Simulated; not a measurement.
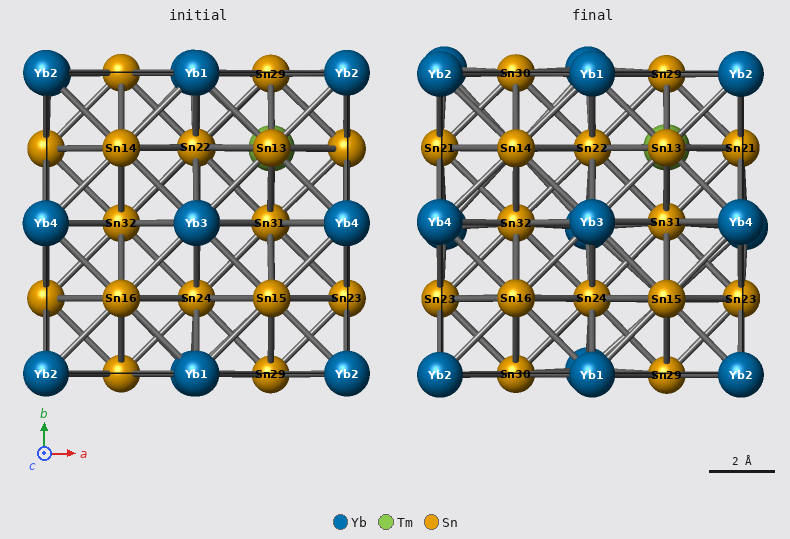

The structure of a defect cell of composition Yb8TmSn23 before (left) and after (right) a relaxation, at one scale.

The picture is a ball-and-stick view of the cell of the calculation (origin shifted), seen along the c axis.

Atoms near the defect were shaken at random by about 0.03 Å in each direction, so part of the fall in energy undoes that.

All numbers below come from DFT PBEsol, scalar-relativistic, plane waves, PAW. Settings: plane-wave cutoff 420 eV; k-point mesh 2 × 2 × 2; occupations gaussian; smearing width 0.05 eV; mesh shifted by (0.5, 0.5, 0.5); collinear spin; atoms relaxed in a fixed cell; force threshold 0.03 eV/Å; at most 40 steps.

Describe what moved and what it gained.

Answer. The run was cut off at its time limit before the relaxation converged, so the last structure is only a point on the way. A Yb atom moves most: 0.20 Å roughly along [−1 −1 0]. Largest moves by element: Yb 0.20 Å, Sn 0.11 Å, Tm 0.03 Å. The lattice vectors keep their values. Near-neighbour distances that change, for instance: Tm–Yb 3.240 → 3.453 Å, Sn–Yb 3.302 → 3.103 Å, Tm–Yb 3.264 → 3.447 Å, Sn–Yb 3.179 → 3.343 Å. After 1 geometry step the energy has fallen by 0.267 eV per cell of the calculation. Largest force component: 0.55 eV/Å at the start, 0.17 eV/Å at the end.

Limits of the set-up: 4f states are treated without a Hubbard U.

Time and hardware: the PBEsol relaxation behind this (32 atoms in its input) was stopped at its time limit after 33 min of wall time on 8 threads of Arm Neoverse V2, with a peak memory of 12 GiB. The command was `dft run input.yaml --threads 8 --pin off --max-ram 14336MiB --backend cpu --events-out ev --progress --plain --runs-dir out`. The host was shared, and the program was a development build.
